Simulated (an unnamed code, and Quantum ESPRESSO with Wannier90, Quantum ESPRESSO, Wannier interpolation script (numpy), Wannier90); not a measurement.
# free-standing triangular Ru monolayer, spacing 3.288 A: Hall conductivities by two programs

The same cell of free-standing triangular Ru monolayer, spacing 3.288 A goes through two programs. Which numbers are robust?

Method: PBE, plane waves, spinors with spin–orbit coupling; Wannier interpolation, in the unnamed code, and Quantum ESPRESSO with Wannier90.

## Step 1: Starting point

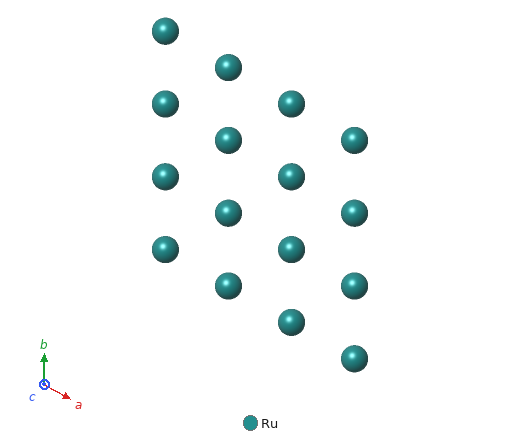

The starting structure, seen from above (ruthenium teal). 3×3×1 cells are drawn. Some periodic images of atoms are drawn too.

The cell holds 1 atom: 1 Ru. Its edges and angles: a = 3.288 Å, b = 3.288 Å, c = 14.000 Å, α = 90.0°, β = 90.0°, γ = 120.0°. model lattice. Vacuum lies along c.

 

## Step 2: SCF on spinors, the unnamed code

Anomalous and spin Hall currents need spin–orbit coupling here, so the states are spinors from the start. The run fixes the density and the energy scale for the windows of the Wannier step. With the coupling on, the direction of the moments lowers the symmetry and decides which components may be finite. A path through the zone is solved too, as a test for the model.

Starting order: parallel moments, majority spin along (0.00, 0.00, 1.00).

Input file input.yaml:

```yaml
crystal:
  lattice:
    - [3.288, 0.0, 0.0]
    - [-1.644, 2.847492, 0.0]
    - [0.0, 0.0, 14.0]
  atoms:
    - { symbol: Ru, position: [0.0, 0.0, 0.5], spin: 1.5, spin_axis: [0.0, 0.0, 1.0] }
kpoints:
  mp_grid: { grid: [9, 9, 1] }
  band_path:
    path:
      - [0.0, 0.0, 0.0]
      - [0.4999999689, 4.15e-08, 0.0]
      - [0.3333333126, 0.3333333955, 0.0]
      - [0.0, 0.0, 0.0]
    npoints: 15
scf:
  occupations: { method: fermi_dirac, width: 0.05 }
  n_extra_bands: 12
  max_iter: 120
hamiltonian:
  xc: pbe
  pseudopotentials: { kind: nc_fr }
magnetization:
  noncollinear: true
  spin_orbit: true
basis:
  ecutwfc: 910.0
output:
  write_bands: true
  eigenvalues: true
checkpoint:
  write: ck
```

On the command line:

```sh
$ dft run input.yaml --threads 2 --pin off --max-ram 6144MiB --backend cpu --events-out ev --progress --plain --runs-dir out
```

Numbers of over 12 decimals in the logs are rounded to 6 here.

Output:

```text
Warning: basis.ecutwfc = 910 eV is below the records' recommended 1142.878222 eV, and the density's cutoff is lower with it unless basis.ecutrho_ratio is high enough to keep the records' density cutoff: compare with a run at a higher cutoff
scf.n_extra_bands = 12 over 16 filled bands (N_el = 16.0): the run solves 28 bands
Engine: dft, aarch64-unknown-linux-gnu
Pseudopotentials: kind: nc_fr
[...]
k-point 0: bands = [... 12 lower, -3.0814, -2.8000, -2.6387, -1.6977, -1.4689, -1.4560, -0.7749, -0.6222, ... 8 higher]
  k-point 1: bands = [... 12 lower, -3.0106, -2.9692, -2.7197, -1.7347, -1.3940, -1.3728, -1.0932, -0.7195, ... 8 higher]
  k-point 2: bands = [... 12 lower, -3.1673, -2.8008, -2.6650, -1.8522, -1.6121, -1.1868, -0.9780, -0.8108, ... 8 higher]
  k-point 11: bands = [... 12 lower, -3.1344, -1.9221, -1.8097, -1.7681, -1.6854, -0.7500, 2.7637, 3.5228, ... 8 higher]
[key lines of the parts left out:]
SCF converged after 13 iterations
Magnetization: |M| = 2.8875 μB,  M = (+0.0000, -0.0000, +2.8875) μB
Free energy (F): -2746.251397 eV
Fermi energy:    -1.442367 eV
```

Run time: 39 s. Hardware: 2 threads of Arm Neoverse V2, shared host; peak memory 0.88 GiB.

This step gave:

```
Fermi energy  : -1.442 eV
magnetization : 2.887 μB
```

The run ends ferromagnetic, in the typed pattern.

The cutoff lies under the one recommended for these potentials, to save time; total energies need not be converged at it.

## Step 3: Wannier functions

The dense sums are done on a tight-binding model made from this coarse mesh. The frozen window covers the Fermi energy, where the model has to be best; the outer window reaches high to give the trial orbitals states to project on.

Trial orbitals: Ru 5s, Ru 5p and Ru 4d (18 spinor functions). The windows are counted from the Fermi energy of the run before: outer to 38.0 eV above it, frozen to 3.0 eV.

input.yaml, the sections that differ from step 2:

```yaml
kpoints:
  mp_grid: { grid: [9, 9, 1] }
checkpoint:
  read: ck
  post_process_only: true
output:
  wannier:
    kmesh: [5, 5, 1]
    projections:
      - { species: Ru, l: s, shell: 5 }
      - { species: Ru, l: p, shell: 5 }
      - { species: Ru, l: d, shell: 4 }
    seedname: w
    disentanglement:
      window: [-5.33, 36.56]
      frozen_window: [-5.33, 1.56]
      conv_tol: 1.0e-07
      mix: 1.0
    minimise: true
    conv_tol: 1.0e-05
    max_iter: 1500
    write_tb: true
    ahc: { kmesh: [15, 15, 1], sigma_tolerance_s_per_cm: 50.0 }
# crystal, scf, hamiltonian, magnetization, basis: as in step 2
```

Output:

```text
[...]
Ru: the file doesn't list 5p, so it is added from the neutral free atom
[...]
Crystal: 1 atoms, lattice volume = 131.076 Å³
Basis set: ecut = 910 eV, 8127 PW (Γ)
Bands: 28, of which v1, the nominal top of the filled ones, is band 16 counted from 1 (15 counted from 0)
Symmetry: 12 space group operations + 12 with time reversal
[...]
k-points: 12 of 81 (time reversal used)
[...]
WARN: <dir> 12 periodic images of 12 elements of H(R) lie 4.88e-4 to 1.95e-3 Å beyond their element's nearest image, near the 9.77e-4 Å window within which an element is shared among its images; whether they share it moves the interpolated H(k) by 2.6e-3 eV (Frobenius norm, root mean square over the Brillouin zone); at the model's own mesh points H(k) does not change
[key lines of the parts left out:]
Magnetization: |M| = 2.8875 μB,  M = (-0.0000, +0.0000, +2.8875) μB
Free energy (F): -2746.251397 eV
Fermi energy:    -1.442367 eV
```

Elapsed: 4 min, on 2 threads; peak memory 2.1 GiB.

Numbers from this step:

| Quantity | Value |
| --- | --- |
| gauge-invariant spread | 18.20 Å² |
| total spread | 23.31 Å² |
| line searches of the spread | 61 |
| subspace iterations | 55 |
| mean miss of frozen states between mesh points | 0.03739 eV |

## Step 4: Berry-phase sums

Now the model is summed over the zone. Several meshes show the convergence; the finer ones use the symmetry of the state to skip equivalent points.

A script picks the subspace from the projections, lowers the spread by a short descent, and takes spin and orbital operators from the orthonormalised projections. Pairs of states closer than 0.02 eV are damped in the spin and orbital sums (the key broadening serves the optics alone). Meshes are rounded to multiples of the Wannier mesh, and the results are averaged over the point group, which imposes its zeros and equalities. The tops of the windows are set anew from the energies on the Wannier mesh. The cell holds 14.0 Å along the normal, vacuum included. Logs give S/cm of that cell; tables and results give the sheet's conductance, and components with a current or field along the normal have no meaning. The axis is that of the majority spin, which the programs print as a positive magnetization.

Input file berry.in:

```
seed = w
model = projections
fermi_energy = -1.44237
temperature = 200
threads = 2
electrons = 8
moments = -0.000 -0.000 2.204
meshes = 55 55 1  125 125 1  185 185 1
reduce_mesh = true
outer_window = -5.33 36.55
frozen_window = -5.33 1.56
subspace_iterations = 15
spread_steps = 150
start = atomic
broadening = 0.1
plane = -0.5 -0.5 -0.0  1 0 0  0 1 0
plane_points = 61
node_window = 0.2
node_mesh = 14
tight_binding_limit = true
bands_file = bands.tsv
path = 0 0 0  0.49999997 4.15e-08 0  0.33333331 0.3333334 0  0 0 0
check_window = 1.5
```

On the command line:

```sh
$ python berry.py berry.in
```

Output:

```text
Wannier interpolation of Berry-phase quantities

 bands 158, functions 18, k-points 25 (5 5 1), neighbours 8
 states in the outer window: 135 to 149; frozen: 10 to 14
 subspace: Omega_I = 16.9006 A^2 after 15 iterations; least singular value of the projections 1.19e-01; spread descent 150 steps; share on the trial orbitals 0.9420
 total spread 22.1876 A^2
   n      centre (A)                     spread (A^2)
   1    0.0993    0.0571    6.0457     1.7736
   2   -0.0372    0.0770    7.9363     1.4374
   3    0.0983    0.0555    7.9564     1.7754
   4   -0.0392    0.0681    6.0571     1.4401
   5   -0.7156    0.1029    6.9969     1.2509
   6    0.7536    0.0438    7.0026     1.2870
[...]
sums are averaged over 24 operations of the point group (12 with time reversal)
 Fermi level of the model for 8 electrons at 200 K: -1.4572 eV (-15 meV from the typed one)

 bands on the path within 1.5 eV of the Fermi level: miss against the run's own, r.m.s. 24.5 meV, largest 245 meV (612 levels)
 model ready after 5 s

 anomalous Hall conductivity at the Fermi level (S/cm)
   mesh            T = 0: yz          zx          xy    |  T: yz          zx          xy       seconds   points summed
   55   55    1          0.0         0.0      -288.7  |         0.0         0.0      -289.2       0.7      3025
  125  125    1          0.0         0.0      -278.2  |         0.0         0.0      -287.7       0.4      1625
  185  185    1          0.0         0.0      -275.0  |         0.0         0.0      -291.3       0.8      3325
 mesh 55 55 1: spin Hall z:xy x:yz y:zx     -82.9      -0.3       7.6; orbital     408.4    -172.8     -36.1; Nernst   0.000   0.000  -0.402
 mesh 125 125 1: spin Hall z:xy x:yz y:zx     -83.1      -0.3       7.7; orbital     408.5    -173.3     -37.0; Nernst   0.000   0.000  -0.387
 mesh 185 185 1: spin Hall z:xy x:yz y:zx     -83.3      -0.3       7.7; orbital     408.5    -173.1     -36.6; Nernst   0.000   0.000  -0.409
 without the off-diagonal position elements, mesh 125 125 1, at T:         0.0         0.0      -286.3
 largest part removed by the averaging on the shifted mesh 55 55 1 (noise of model and mesh): ahc 0, shc 3, ohc 27

 at the Fermi level, T = 200 K: states below 8.001, density of states 2.171 /eV a cell
 anomalous Nernst conductivity yz zx xy (A/(m K)):     0.000     0.000    -0.409
 plasma energies xx yy zz (eV):    3.454    3.454    0.000
 spin moment of the model (muB):    0.000    0.000    2.843
 orbital moment about the atoms (muB):   0.0000   0.0000   0.4292
 spin Hall conductivity ((hbar/e) S/cm); rows current, columns field
   x         0.0        0.0        0.0
             0.0        0.0       -0.3
             0.0       -7.7        0.0
   y         0.0        0.0        0.3
             0.0        0.0        0.0
             7.7        0.0        0.0
   z         0.0      -83.3        0.0
            83.3        0.0        0.0
             0.0        0.0        0.0
 orbital (atom-centred) Hall conductivity ((hbar/e) S/cm); rows current, columns field
   x         0.0        0.0        0.0
             0.0        0.0     -173.1
             0.0       36.6        0.0
   y         0.0        0.0      173.1
             0.0        0.0        0.0
           -36.6        0.0        0.0
   z         0.0      408.5        0.0
          -408.5        0.0        0.0
             0.0        0.0        0.0
[...]
curvature map on 61 x 61 points: largest |Omega| x y z (A^2)        0.2        0.1       58.2

 touching points of neighbouring bands within 0.2 eV: 7 found (0 s; the search isn't exhaustive)
    k (fractional)              lower band  E-EF (eV)  Chern number
   0.4262   0.3418   0.0000        8       0.033 line or unresolved
   0.4075   0.2487   0.0000        8      -0.023 line or unresolved
  -0.4162  -0.3426   0.0000        8       0.002 line or unresolved
   0.3769  -0.2880   0.0000        8      -0.074 line or unresolved
   0.2600   0.3870   0.0000        8      -0.065 line or unresolved
   0.1605  -0.0713   0.0000       10       0.172 line or unresolved
   0.3111   0.0806   0.0000        8       0.125 line or unresolved

 done after 8 s
```

It took 8.4 s on 2 threads; peak memory 0.41 GiB.

The model follows the run's bands within 1.5 eV of the Fermi energy to 25 meV r.m.s. and 245 meV at worst, inside the 50 and 400 meV that were set as limits.

On the meshes from coarse to fine the Hall conductance at 200 K reads -1.045, -1.040 and -1.053 e²/h. The last step changes it by about 1 %, so at the Fermi energy the sum has settled for this model.

On the meshes from coarse to fine the spin Hall component z:xy at 200 K reads -0.300, -0.300 and -0.301 (hbar/e) e²/h. The last step changes it by under 1 %, so at the Fermi energy the sum has settled for this model.

T = 200 K, mesh [185, 185, 1]. Table of anomalous Hall conductivity, xy by shift of the Fermi energy, zero at the neutral filling:

| shift of the Fermi energy (eV) | anomalous Hall conductivity, xy (e²/h) |
| --- | --- |
| -1.50 | -1.27 |
| -1.25 | -0.686 |
| -1.00 | -1.21 |
| -0.75 | -3.95 |
| -0.50 | 0.239 |
| -0.25 | -1.57 |
| 0.00 | -1.05 |
| 0.25 | -0.351 |
| 0.50 | 0.232 |
| 0.75 | 1.22 |
| 1.00 | 0.322 |
| 1.25 | 1.24 |
| 1.50 | 0.838 |

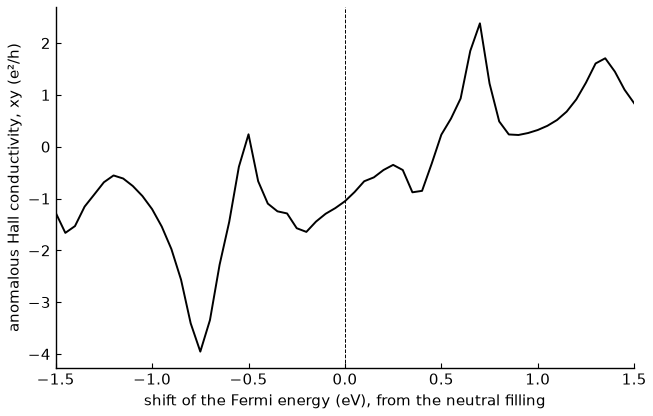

Anomalous Hall conductivity, xy, plotted against shift of the Fermi energy.

T = 200 K, mesh [185, 185, 1]. Spin Hall conductivity, z:xy against shift of the Fermi energy, zero at the neutral filling:

| shift of the Fermi energy (eV) | spin Hall conductivity, z:xy ((hbar/e) e²/h) |
| --- | --- |
| -1.50 | -0.115 |
| -1.25 | 0.165 |
| -1.00 | 0.219 |
| -0.75 | -0.467 |
| -0.50 | -0.224 |
| -0.25 | -0.423 |
| 0.00 | -0.301 |
| 0.25 | 0.044 |
| 0.50 | 0.207 |
| 0.75 | 0.669 |
| 1.00 | 0.227 |
| 1.25 | 0.664 |
| 1.50 | 0.471 |

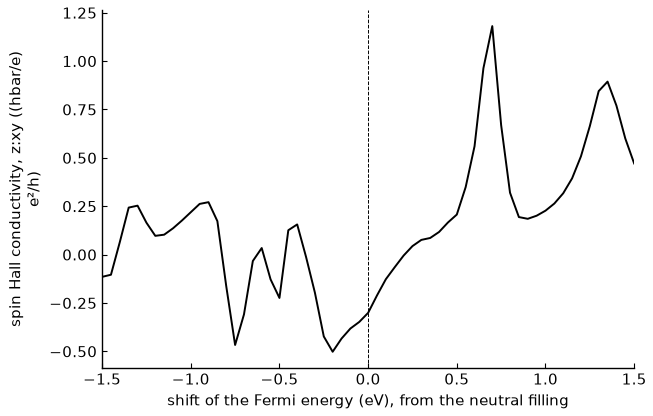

Spin Hall conductivity, z:xy against shift of the Fermi energy.

## Step 5: The state with spin–orbit coupling, Quantum ESPRESSO

The second program starts from the same cell and the same pattern of moments (typed as fractions of the valence charge, somewhat larger).

Starting order: parallel moments, majority spin along (0.00, 0.00, 1.00).

Input file scf.in:

```
&control
  calculation = 'scf', prefix = 'w', outdir = './tmp', pseudo_dir = './pseudo'
/
&system
  ibrav = 0, nat = 1, ntyp = 1
  ecutwfc = 85
  occupations = 'smearing', smearing = 'mp', degauss = 0.009996
  nbnd = 29
  noncolin = .true., lspinorb = .true.
  starting_magnetization(1) = 0.141, angle1(1) = 0.0000, angle2(1) = 0.0000
/
&electrons
  conv_thr = 1e-09, mixing_beta = 0.4, mixing_mode = 'plain', electron_maxstep = 100
/
CELL_PARAMETERS angstrom
 3.28800000 0.00000000 0.00000000
 -1.64400000 2.84749200 0.00000000
 0.00000000 0.00000000 14.00000000
ATOMIC_SPECIES
 Ru 1.0 Ru.upf
ATOMIC_POSITIONS crystal
 Ru 0.00000000 0.00000000 0.50000000
K_POINTS automatic
 7 7 1 0 0 0
```

On the command line:

```sh
$ OMP_NUM_THREADS=1 mpirun -n 2 pw.x -nk 2 -in scf.in > scf.out
```

Output:

```text
[excerpt: banner, timings and solver notes left out]
Program PWSCF v.7.5 starts
     bravais-lattice index     =            0
     lattice parameter (alat)  =       6.2134  a.u.
     unit-cell volume          =     884.5430 (a.u.)^3
     number of atoms/cell      =            1
     number of atomic types    =            1
     number of electrons       =        16.00
     number of Kohn-Sham states=           29
[...]
Called by *egterg:
     Called by h_psi:
     General routines
     Parallel routines
=------------------------------------------------------------------------------=
   JOB DONE.
=------------------------------------------------------------------------------=
=------------------------------------------------------------------------------=
   JOB DONE.
=------------------------------------------------------------------------------=
[key lines of the parts left out:]
total magnetization       =    -0.00     0.00     2.75 Bohr mag/cell
!    total energy              =    -201.84868862 Ry
the Fermi energy is    -1.4744 ev
convergence has been achieved in  23 iterations
```

Read from the output:

```yaml
fermi_energy: -1.474 eV
magnetization: 0, 0, 2.75 μB
absolute_magnetization: 2.81 μB
```

The run ends ferromagnetic, in the typed pattern.

## Step 6: Non-self-consistent run

This interface needs every point of a uniform mesh, without symmetry, and many empty states for the outer window.

Input file nscf.in:

```
&control
  calculation = 'nscf', prefix = 'w', outdir = './tmp', pseudo_dir = './pseudo', verbosity = 'low'
/
&system
  ibrav = 0, nat = 1, ntyp = 1
  ecutwfc = 85
  occupations = 'smearing', smearing = 'mp', degauss = 0.009996
  nbnd = 89
  noncolin = .true., lspinorb = .true.
  starting_magnetization(1) = 0.141, angle1(1) = 0.0000, angle2(1) = 0.0000
  nosym = .true., noinv = .true.
/
&electrons
  conv_thr = 1e-09, mixing_beta = 0.4, mixing_mode = 'plain', electron_maxstep = 100, diago_full_acc = .true.
/
CELL_PARAMETERS angstrom
 3.28800000 0.00000000 0.00000000
 -1.64400000 2.84749200 0.00000000
 0.00000000 0.00000000 14.00000000
ATOMIC_SPECIES
 Ru 1.0 Ru.upf
ATOMIC_POSITIONS crystal
 Ru 0.00000000 0.00000000 0.50000000
K_POINTS crystal
25
 0.0000000000 0.0000000000 0.0000000000 0.04000000
 0.0000000000 0.2000000000 0.0000000000 0.04000000
 0.0000000000 0.4000000000 0.0000000000 0.04000000
 ... (the rest of the uniform mesh)
```

On the command line:

```sh
$ OMP_NUM_THREADS=1 mpirun -n 2 pw.x -nk 2 -in nscf.in > nscf.out
```

Output:

```text
[excerpt: banner, timings and solver notes left out]
[banner, memory and clock lines left out]
     bravais-lattice index     =            0
     lattice parameter (alat)  =       6.2134  a.u.
     unit-cell volume          =     884.5430 (a.u.)^3
     number of atoms/cell      =            1
     number of atomic types    =            1
     number of electrons       =        16.00
     number of Kohn-Sham states=           89
     kinetic-energy cutoff     =      85.0000  Ry
     charge density cutoff     =     340.0000  Ry
[...]
16.9838  17.0020  17.0864  17.1998  17.2394  17.3523  17.6311  17.6716
    17.7392  18.2058  19.6122  19.7118  20.2324  20.2737  20.8919  21.2821
    21.3393  21.5518  21.8879  22.0307  22.1278  22.2046  22.6866  22.8089
    22.8214  22.8647  23.0898  23.0973  23.1227  23.2452  23.6470  23.8170
    24.2633
     the Fermi energy is    -1.2704 ev
     (compare with:    -1.4744 eV, computed in scf)
     XML data file, pseudopotentials, collected wavefunctions
```

## Step 7: The interface to Wannier90

Overlaps between neighbouring points give spreads and the position operator; the spin matrices serve the spin current.

Input file pw2wan.in:

```
&inputpp
  outdir = './tmp', prefix = 'w', seedname = 'w'
  write_mmn = .true., write_amn = .true., write_spn = .true., spn_formatted = .true.
/
```

On the command line:

```sh
$ OMP_NUM_THREADS=1 mpirun -n 2 pw2wannier90.x -in pw2wan.in > pw2wannier90.out
```

Output:

```text
[excerpt: banner, timings and solver notes left out]
[banner, memory and clock lines left out]
     Reading nscf_save data
     ./tmp/w.save/
     IMPORTANT: XC functional enforced from input :
     Exchange-correlation= PBE
                           (   1   4   3   4   0   0   0)
     Any further DFT definition will be discarded
     Please, verify this is what you really want
     Reading collected, re-writing distributed wavefunctions
      Spin CASE ( non-collinear )
  Wannier mode is: standalone
  -----------------
  *** Reading nnkp
  -----------------
[...]
0.000000    0.000000    2.128954  1  1  1    1.000000
[... cut ...]
  *** Compute  A projections
  Number of local k points =       25
  AMN calculated
  ---------------
  *** Compute  M
  ---------------
  Number of local k points =       25
  MMN calculated
  ------------------
  *** Compute  Spin
  ------------------
  Number of local k points =       25
  SPIN calculated
  *** Orbital terms are not computed
  *** SHC terms are not computed
  ----------------
  *** Write bands
  ----------------
  *** Plot info is not printed
  *** Parity info is not printed
  ------------
  *** Stop pp
  ------------
     Internal routines:
     Internal routines:
```

(Continued in part 2 of 2.)

[Logs and program files are shortened in this print: banners, set-up blocks, solver, clock and traceback lines can be left out without a mark of their own.]

[Logs are printed without paths, hosts, clocks, repeated set-up lines and the standing remarks that a program may print on its own settings, such as how far it seeks lower states.]

[Hosts, paths, dates, database ids (printed as entryN), source tags and the programs' standing remarks are cut or masked in the printed files.]

[Where a cell is said to come from a database of computed structures, the database is the Materials Project.]

[Lattice constants of own cells that a recipe calls measured were typed without a cited source.]
